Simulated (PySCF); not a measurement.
Frequency calculation, with input and output: CoO2H

CoO2H, computed with UKS-based PBE0, Co def2-TZVP, O def2-TZVP, H def2-TZVP; non-relativistic Hamiltonian; density fitting (PySCF 2.14.0).

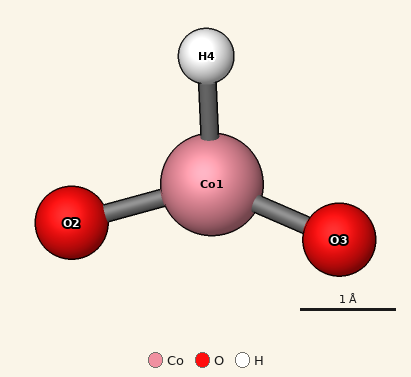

**Figure 1.** The structure as given in the input (ball-and-stick view, seen at a tilt; atoms are numbered from 1 in the order of the input). Sticks mark near contacts.

Input
```python
from pyscf import gto, scf, dft
mol = gto.M(atom='''
Co    -0.000000    -0.093838     0.139082
O      1.458268     0.168027    -0.306580
O     -1.458268     0.168026    -0.306581
H     -0.000001     0.137896     1.582689''',
    basis={'Co': 'def2-TZVP', 'O': 'def2-TZVP', 'H': 'def2-TZVP'},
    charge=0, spin=0)
mf = dft.UKS(mol, xc='PBE0')
mf.grids.atom_grid = (75, 302)
aux = {'Co': 'def2-universal-JKFIT', 'O': 'def2-universal-JKFIT', 'H': 'def2-universal-JKFIT'}
mf = mf.density_fit(auxbasis=aux)
mf.conv_tol = 1e-09
mf.diis_space = 10
mf.max_cycle = 60
mf.verbose = 4
mf.kernel()
```

The script is an equivalent of the set-up of the self-consistent field. The run itself was carried out by a driver, which started from the orbitals of the step before it where there was one and computed the further properties.

Hardware: 4 threads of Arm Neoverse V1, 24 GiB of memory available, shared host.

Command:
```bash
OMP_NUM_THREADS=4 python axn.py task.json out
```

The program's output
```
init E= -1533.35554021498
  alpha nocc = 22  HOMO = -0.343941978464631  LUMO = -0.171706831980843
  beta  nocc = 22  HOMO = -0.343941978690812  LUMO = -0.171706831980843
  HOMO = -0.343941978465  LUMO = -0.171706831981  gap/eV = 4.68676
cycle= 1 E= -1533.35554021499  delta_E= -5.91e-12  |g|= 1.01e-06  |ddm|= 1.35e-06
  alpha nocc = 22  HOMO = -0.343941721667182  LUMO = -0.171706541800414
  beta  nocc = 22  HOMO = -0.34394172129413  LUMO = -0.171706541800414
  HOMO = -0.343941721294  LUMO = -0.1717065418  gap/eV = 4.68676
Extra cycle  E= -1533.35554021499  delta_E= -4.09e-12  |g|= 5.61e-06  |ddm|= 1.92e-06
converged SCF energy = -1533.35554021499  <S^2> = 0.7173443  2S+1 = 1.9670733
```

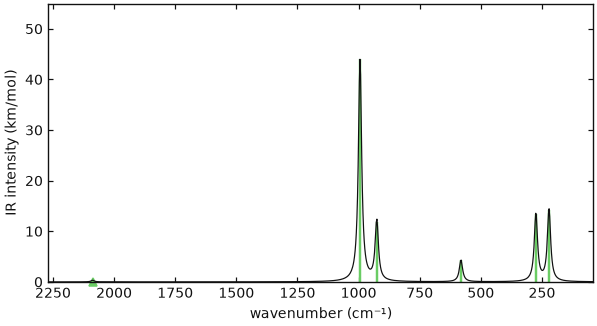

**Figure 2.** Harmonic infrared spectrum, unscaled: sticks (degenerate modes added up, dark ones marked on the axis) with a Lorentzian envelope of 16 cm⁻¹ full width, scaled to the tallest stick. 6 modes from 221 to 2088 cm⁻¹, none imaginary. The strongest line is at 994 cm⁻¹ (44 km/mol). All modes, in cm⁻¹ (km/mol): 221 (14.2), 275 (13.4), 581 (4.3), 926 (11.9), 994 (44), 2088 (0.3).

Key numbers

- outcome: converged
- total energy: −1533.355540 hartree
- ⟨S²⟩: 0.717
- HOMO: −9.36 eV
- LUMO: −4.67 eV
- zero-point energy: 0.011583 hartree
- dipole moment: 1.24 D
- wavenumbers, lowest and highest: 221 and 2088 cm⁻¹
- wall time: 84 s (CPU time 4.6 min)
- peak memory: 1.5 GiB

Remarks

Checks after the run noted: the SCF density has lower symmetry than the nuclear frame; spin contamination. ⟨S²⟩ is 0.72 against 0.00 for a pure state: the solution is spin-contaminated.
